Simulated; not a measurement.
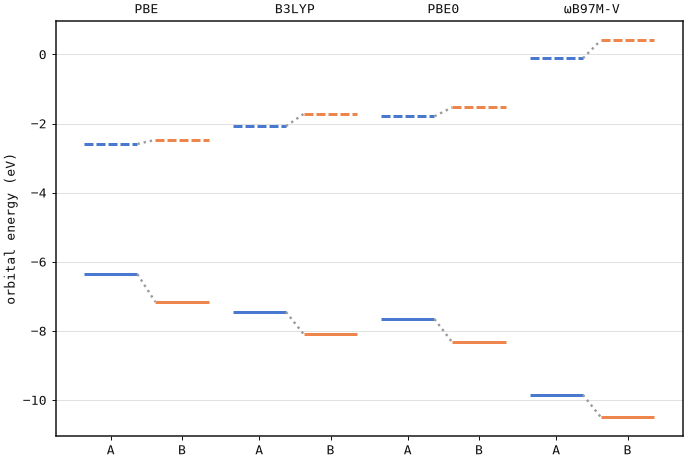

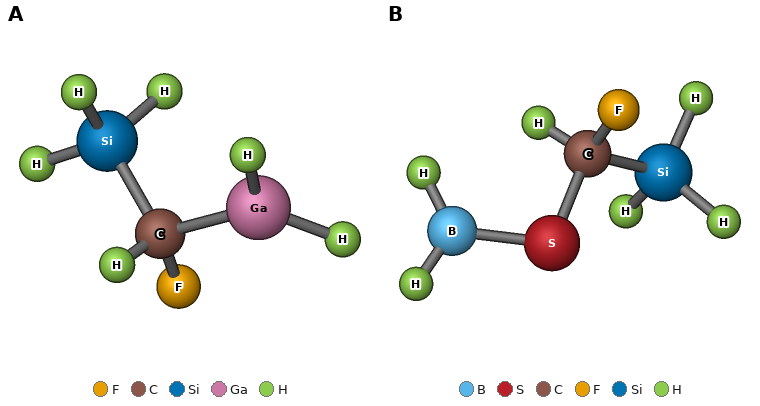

One change: A, CH₆FGaSi (SMILES F[C@H]([SiH3])[GaH2]), becomes B, CH₆BFSSi (SMILES BS[C@@H](F)[SiH3]). GaH₂ on C is replaced by BH₂S (bound through S). HOMO (solid) and LUMO (dashed) computed in def2-TZVPP at PBE0-D4/def2-TZVP geometries, both minima by their frequencies, gas phase. Empty levels above zero depend strongly on the basis.

**What does the change do to HOMO and LUMO?**

PBE: the HOMO falls by 0.80 eV, the LUMO rises by 0.12 eV, and the separation goes from 3.77 to 4.69 eV. B3LYP: the HOMO falls by 0.65 eV, the LUMO rises by 0.36 eV, and the separation goes from 5.38 to 6.38 eV. PBE0: the HOMO falls by 0.67 eV, the LUMO rises by 0.26 eV, and the separation goes from 5.87 to 6.80 eV. ωB97M-V: the HOMO falls by 0.64 eV, the LUMO rises by 0.52 eV, and the separation goes from 9.74 to 10.90 eV.

**Do the functionals agree on the effect?**

They agree on the direction for both levels; the HOMO shift lies between −0.80 and −0.64 eV and the LUMO shift between 0.12 and 0.52 eV, while the separations themselves differ by up to 6.2 eV between functionals.

Note: one conformer of each flexible molecule.
